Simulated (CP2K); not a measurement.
# BSnSi2H9 (SMILES [BH2][SnH2][SiH2][SiH3]) at AM1

What is the energy change on altering one bond length of BSnSi2H9 at AM1? 

The calculation is run with CP2K 2026.2.

2 further runs of the same task are left out: 1 that didn't finish, 1 set aside as unsound or not needed.

## (1) The molecule

BSnSi2H9: 13 atoms, total charge 0, spin state singlet. As SMILES, `[BH2][SnH2][SiH2][SiH3]`. Geometry: a rough force-field guess. This is one conformer, not always the lowest.

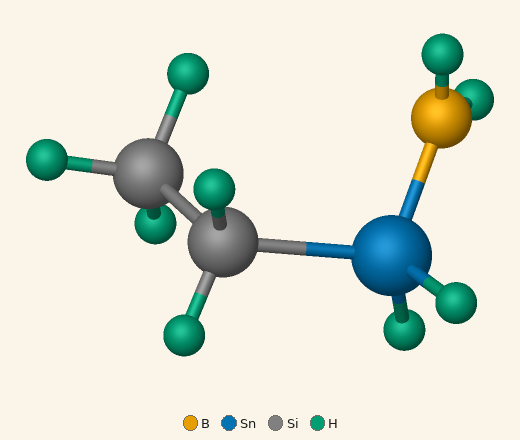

The structure, seen from a chosen angle (boron amber, tin blue, silicon grey, hydrogen teal).

## (2) Energy and forces at AM1

The input, run.inp:

```
&GLOBAL
 PROJECT run
 RUN_TYPE ENERGY_FORCE
 PRINT_LEVEL MEDIUM
&END GLOBAL
&FORCE_EVAL
 METHOD Quickstep
 &DFT
  &QS
   METHOD AM1
   EPS_DEFAULT 1.0E-10
   &SE
    &COULOMB
     CUTOFF [angstrom] 50
     RC_RANGE [angstrom] 0
    &END COULOMB
    &EXCHANGE
     CUTOFF [angstrom] 50
     RC_RANGE [angstrom] 0
    &END EXCHANGE
   &END SE
  &END QS
  &POISSON
   PERIODIC NONE
   POISSON_SOLVER ANALYTIC
  &END POISSON
  &SCF
   SCF_GUESS ATOMIC
   EPS_SCF 1.0E-07
   MAX_SCF 80
   ADDED_MOS 8
   &DIAGONALIZATION
    ALGORITHM STANDARD
   &END DIAGONALIZATION
   &MIXING
    METHOD DIRECT_P_MIXING
    ALPHA 0.4
   &END MIXING
  &END SCF
  &PRINT
   &MOMENTS
    PERIODIC F
    REFERENCE COM
    MAX_MOMENT 1
   &END MOMENTS
   &MO ON
    ENERGIES T
    OCCUPATION_NUMBERS T
    NDIGITS 6
    &EACH
     QS_SCF 0
    &END EACH
    ADD_LAST NUMERIC
   &END MO
   &HIRSHFELD OFF
   &END HIRSHFELD
  &END PRINT
 &END DFT
 &SUBSYS
  &CELL
   ABC 12.9 13.9 12.5
   PERIODIC NONE
  &END CELL
  &COORD
   UNIT bohr
   B     -1.0189403     4.5124770    -0.4503217
   Sn     2.1287765     2.0624471    -1.2526994
   Si     1.5301112    -1.9150485     1.2421170
   Si    -2.0705729    -3.5237723     0.4321804
   H     -2.4564550     5.2103529    -2.1692166
   H     -1.5098912     5.3171224     1.6094797
   H      5.0064514     3.5657242    -0.3718981
   H      2.2759861     1.3619256    -4.4875326
   H      3.5719603    -3.7127449     0.6462863
   H      1.7789882    -1.3298003     4.0224710
   H     -2.5874130    -5.8679776     1.9579452
   H     -2.3528980    -4.1071308    -2.2408372
   H     -4.2573640    -1.6393374     1.0899940
  &END COORD
  &TOPOLOGY
   &CENTER_COORDINATES
   &END CENTER_COORDINATES
  &END TOPOLOGY
 &END SUBSYS
 &PRINT
  &FORCES ON
  &END FORCES
 &END PRINT
&END FORCE_EVAL
```

Command:

```console
$ OMP_NUM_THREADS=1 cp2k.psmp -i run.inp -o run.out
```

The log of the run:

```text
CP2K| version string:                                       CP2K version 2026.2
[...]
 GLOBAL| Method name                                                        CP2K
[...]
 GLOBAL| Run type                                                   ENERGY_FORCE
[...]
                             - Atoms:                                         13
[...]
                             - Spherical basis functions:                     25
[...]
 Number of electrons:                                                         24
[...]
     1 P_Mix/Diag. 0.40E+00    0.0     0.84560750       -11.3949274943 -1.14E+01
[...]
    23 DIIS/Diag.  0.36E-07    0.0     0.00000005       -16.1620976280 -2.49E-14
  *** SCF run converged in    23 steps ***
  Core-core repulsion energy [eV]:                           1133.22353995031540
  Core Hamiltonian energy [eV]:                              -604.26186724352283
  Two-electron integral energy [eV]:                        -1937.50943037627553
  Electronic energy [eV]:                                   -1573.01658243166071
  Total energy [eV]:                                         -439.79304248134520
  Atomic reference energy [eV]:                               443.72741974995273
  Heat of formation [kcal/mol]:                                90.72890237989455
[...]
 SE_DIPOLE| Moment [Debye]         -0.02731898      -0.64536789       0.07522809
 SE_DIPOLE| Derivative [a.u.]       0.00000000       0.00000000       0.00000000
 ENERGY| Total FORCE_EVAL ( QS ) energy [hartree]            -16.162097627952161
 FORCES| Atomic forces [hartree/bohr]
 FORCES|   Atom     x               y               z               |f|
 FORCES|      1 -6.73886700E-03  1.87889211E-03 -2.19749259E-02   2.30616550E-02
 FORCES|      2  1.10354913E-02  2.16696925E-02 -1.28461555E-02   2.75023881E-02
 FORCES|      3  3.78573107E-02  1.78392898E-02  1.88571055E-02   4.59021423E-02
 FORCES|      4 -6.10963270E-02 -6.69093954E-03  8.02226101E-03   6.19829534E-02
 FORCES|      5  1.96507406E-02 -1.03679226E-02  2.12167896E-02   3.07212888E-02
 FORCES|      6  2.95397329E-03 -3.34207793E-03 -3.46744279E-03   5.64965509E-03
 FORCES|      7 -2.67325183E-02 -1.46553209E-02 -8.63601092E-03   3.16857484E-02
 FORCES|      8 -2.74293754E-04  4.92803013E-03  2.68996769E-02   2.73487355E-02
 FORCES|      9  4.35596602E-04 -1.78046501E-04 -9.58005548E-04   1.06734230E-03
 FORCES|     10 -1.35930690E-03 -1.18117879E-03 -1.07267627E-02   1.08768716E-02
 FORCES|     11  2.93044827E-03  9.57640220E-03 -6.67352837E-03   1.20345747E-02
 FORCES|     12  4.26720071E-06 -1.88176020E-03 -3.98107786E-03   4.40341011E-03
 FORCES|     13  2.13334850E-02 -1.75950603E-02 -5.73192352E-03   2.82410814E-02
[...]
```

Run time: 0.3 s. Hardware: 1 thread of Arm Neoverse V1, shared host.

## (3) The distorted shape, same level

The input, job.inp:

```
&GLOBAL
  PROJECT_NAME job
  RUN_TYPE ENERGY_FORCE
  PRINT_LEVEL MEDIUM
&END GLOBAL

&FORCE_EVAL
  METHOD QUICKSTEP
  &DFT
    CHARGE 0
    MULTIPLICITY 1
    ! Quickstep
    &QS
      METHOD AM1
      EPS_DEFAULT 1.0E-10
      &SE
        &COULOMB
          CUTOFF [angstrom] 50
          RC_RANGE [angstrom] 0
        &END COULOMB
        &EXCHANGE
          CUTOFF [angstrom] 50
          RC_RANGE [angstrom] 0
        &END EXCHANGE
      &END SE
    &END QS
    &POISSON
      PERIODIC NONE
      POISSON_SOLVER ANALYTIC
    &END POISSON
    ! SCF settings
    &SCF
      SCF_GUESS ATOMIC
      EPS_SCF 1.0E-07
      MAX_SCF 80
      ADDED_MOS 8
      &DIAGONALIZATION
        ALGORITHM STANDARD
      &END DIAGONALIZATION
      &MIXING
        METHOD DIRECT_P_MIXING
        ALPHA 0.4
      &END MIXING
    &END SCF
    ! extra output
    &PRINT
      &MOMENTS
        PERIODIC F
        REFERENCE COM
        MAX_MOMENT 1
      &END MOMENTS
      &MO ON
        ENERGIES T
        OCCUPATION_NUMBERS T
        NDIGITS 6
        &EACH
          QS_SCF 0
        &END EACH
        ADD_LAST NUMERIC
      &END MO
      &HIRSHFELD OFF
      &END HIRSHFELD
    &END PRINT
  &END DFT
  ! atoms, cell and kinds
  &SUBSYS
    ! vacuum box
    &CELL
      ABC [angstrom] 12.9 14.2 12.5
      PERIODIC NONE
    &END CELL
    &COORD
      UNIT bohr
      B      0.4185932     3.8145917     1.2685958
      Sn     3.5663100     1.3645618     0.4662181
      Si     2.9676448    -2.6129338     2.9610345
      Si    -0.6330394    -4.2216576     2.1510979
      H     -2.4564550     5.2103529    -2.1692166
      H     -0.0723576     4.6192371     3.3283973
      H      6.4439850     2.8678389     1.3470195
      H      3.7135197     0.6640403    -2.7686151
      H      5.0094939    -4.4106302     2.3652039
      H      3.2165217    -2.0276856     5.7413886
      H     -1.1498794    -6.5658629     3.6768628
      H     -0.9153644    -4.8050161    -0.5219197
      H     -2.8198304    -2.3372227     2.8089116
    &END COORD
    &TOPOLOGY
      &CENTER_COORDINATES
      &END CENTER_COORDINATES
    &END TOPOLOGY
  &END SUBSYS
  ! extra output
  &PRINT
    &FORCES ON
    &END FORCES
  &END PRINT
&END FORCE_EVAL
```

Command:

```console
$ OMP_NUM_THREADS=1 cp2k.psmp -i job.inp -o job.out
```

The log of the run:

```text
CP2K| version string:                                       CP2K version 2026.2
[...]
 GLOBAL| Method name                                                        CP2K
[...]
 GLOBAL| Run type                                                   ENERGY_FORCE
[...]
                             - Atoms:                                         13
[...]
                             - Spherical basis functions:                     25
[...]
 Number of electrons:                                                         24
[...]
     1 P_Mix/Diag. 0.40E+00    0.0     0.84758245       -11.4697367212 -1.15E+01
[...]
    25 DIIS/Diag.  0.51E-07    0.0     0.00000005       -15.9623497780 -3.20E-14
  *** SCF run converged in    25 steps ***
  Core-core repulsion energy [eV]:                           1109.73407918523026
  Core Hamiltonian energy [eV]:                              -598.92406922792748
  Two-electron integral energy [eV]:                        -1890.33527403654216
  Electronic energy [eV]:                                   -1544.09170624619856
  Total energy [eV]:                                         -434.35762706096841
  Atomic reference energy [eV]:                               443.72741974995273
  Heat of formation [kcal/mol]:                               216.07256959869051
[...]
 SE_DIPOLE| Moment [Debye]         -0.61312647      -0.44752950      -0.63793411
 SE_DIPOLE| Derivative [a.u.]       0.00000000       0.00000000       0.00000000
 ENERGY| Total FORCE_EVAL ( QS ) energy [hartree]            -15.962349777970417
 FORCES| Atomic forces [hartree/bohr]
 FORCES|   Atom     x               y               z               |f|
 FORCES|      1 -1.33125636E-02  5.31912020E-03 -3.08814707E-02   3.40467711E-02
 FORCES|      2  1.31405452E-02  1.72829240E-02 -1.92002447E-02   2.89831466E-02
 FORCES|      3  3.70669999E-02  1.72391436E-02  1.95585630E-02   4.53176339E-02
 FORCES|      4 -6.10243525E-02 -6.64350859E-03  7.98574439E-03   6.19021802E-02
 FORCES|      5  3.18258561E-02 -1.55346360E-02  3.74078862E-02   5.15127167E-02
 FORCES|      6 -5.22392207E-03  1.97167338E-03 -4.49734872E-03   7.16958878E-03
 FORCES|      7 -2.62739262E-02 -1.33739265E-02 -8.72436320E-03   3.07456602E-02
 FORCES|      8  2.43230537E-04  4.72790878E-03  2.66408351E-02   2.70582035E-02
 FORCES|      9  5.27461633E-04  3.00285892E-05 -1.12838874E-03   1.24594488E-03
 FORCES|     10 -1.32014786E-03 -1.13602464E-03 -1.07902599E-02   1.09299154E-02
 FORCES|     11  2.94220236E-03  9.58136660E-03 -6.65798519E-03   1.20327847E-02
 FORCES|     12  1.25882832E-05 -1.88828498E-03 -3.99214935E-03   4.41622407E-03
 FORCES|     13  2.13960281E-02 -1.75757844E-02 -5.72081829E-03   2.82741221E-02
[...]
```

It took 0.3 s on 1 thread of Arm Neoverse V1, shared host.

## (4) Summary of results

At AM1:

| quantity | value |
| --- | --- |
| first shape: total energy | -16.16210 Eh |
| first shape: dipole moment | 0.65 D |
| first shape: HOMO energy | -9.97 eV |
| first shape: LUMO energy | -1.32 eV |
| first shape: HOMO–LUMO gap | 8.65 eV |
| first shape: heat of formation at this unrelaxed shape | 90.7 kcal/mol |
| first shape: largest force on an atom | 3.187 eV/Å |
| distorted shape: total energy | -15.96235 Eh |
| distorted shape: dipole moment | 0.99 D |
| distorted shape: HOMO energy | -7.64 eV |
| distorted shape: LUMO energy | -2.08 eV |
| distorted shape: HOMO–LUMO gap | 5.56 eV |
| distorted shape: heat of formation at this unrelaxed shape | 216.1 kcal/mol |
| distorted shape: largest force on an atom | 3.183 eV/Å |
| energy change with the B1–H5 bond stretched from 1.242 to 2.484 Å | 5.435 eV |

What this shows: One bond (distorted shape) is far stretched, which a spin-restricted single reference describes badly. With the B1–H5 bond stretched from 1.242 to 2.484 Å the energy rises by 5.44 eV (125 kcal/mol). The first shape isn't relaxed at this level, so the change isn't measured from a minimum. A restricted reference can't describe the breaking bond well at this length. The largest force (first shape) is 3.19 eV/Å: the shape isn't a stationary point for this species at this level.
